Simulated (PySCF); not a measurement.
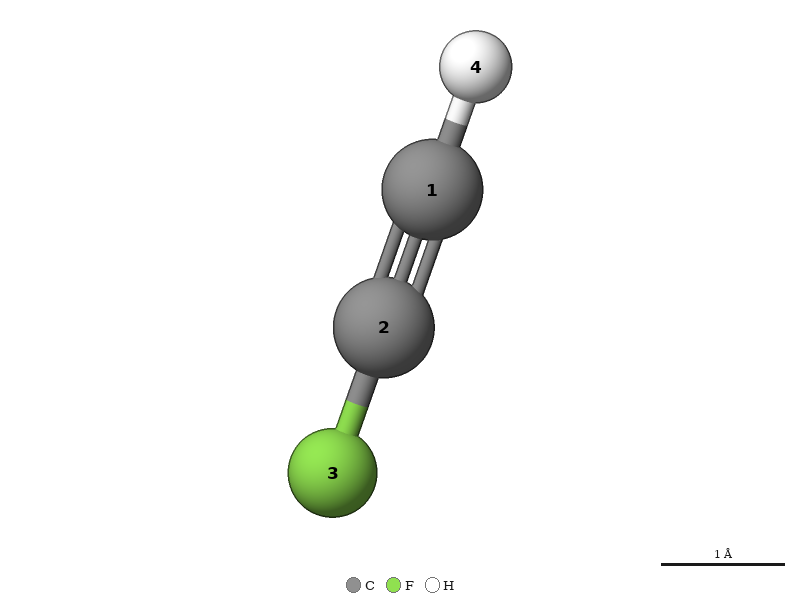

The computed structure is the end point of a PBE0-D3(BJ)/def2-SVP optimisation. No frequency run is at hand to confirm it as a minimum.

Which atoms are bonded, and how long are the bonds?

```tsv
bond	length (Å)	order
C1–C2	1.204	triple
C1–H4	1.073	single
C2–F3	1.270	single
```

Run time: the PBE0-D3(BJ)/def2-SVP geometry optimisation behind this (4 atoms in its input) needed 3.1 s on one thread (processor not recorded).
